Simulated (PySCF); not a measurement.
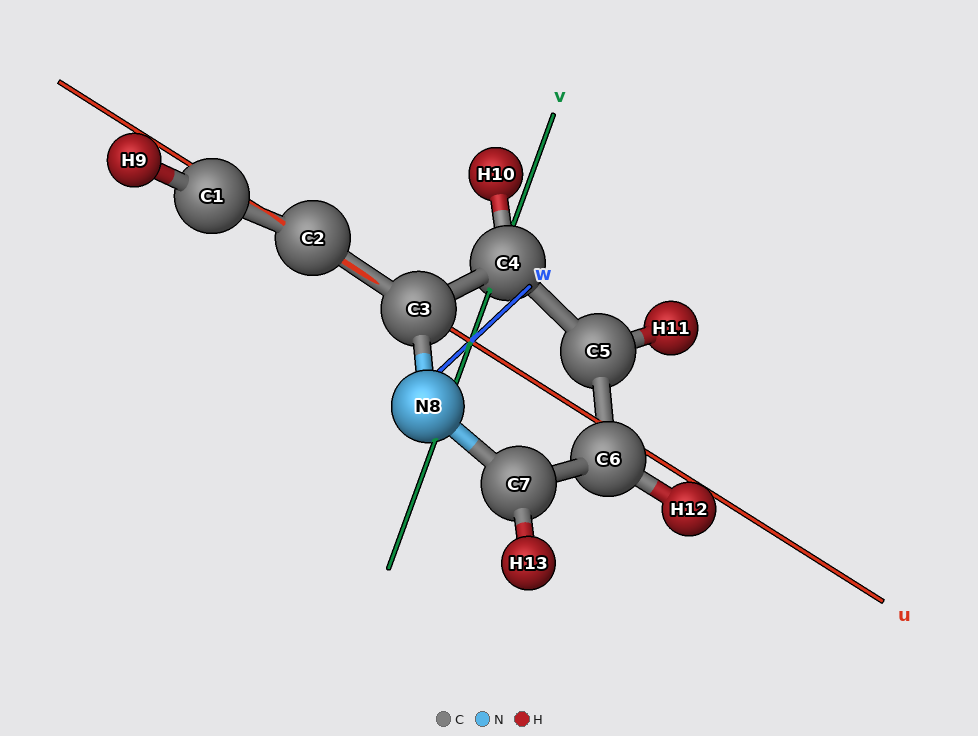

The lines u, v and w are the principal axes of the static dipole polarisability. Geometry: a distorted geometry made from a computed GFN2-xTB structure, not a minimum. Level of theory: B3LYP/def2-SVPD (PySCF 2.14.0).

**Along which axis is the molecule most polarisable, and along which least?**

Most along u (nearly parallel to the C2–C3 bond), least along w.

**Give the three principal values.**

u 139.6, v 83.3, w 50.4 bohr³; mean 91.1, anisotropy 78.1 bohr³.

The TDDFT B3LYP/def2-SVPD run behind this (13 atoms in its input) took 26 s of wall time on one thread (processor not recorded).
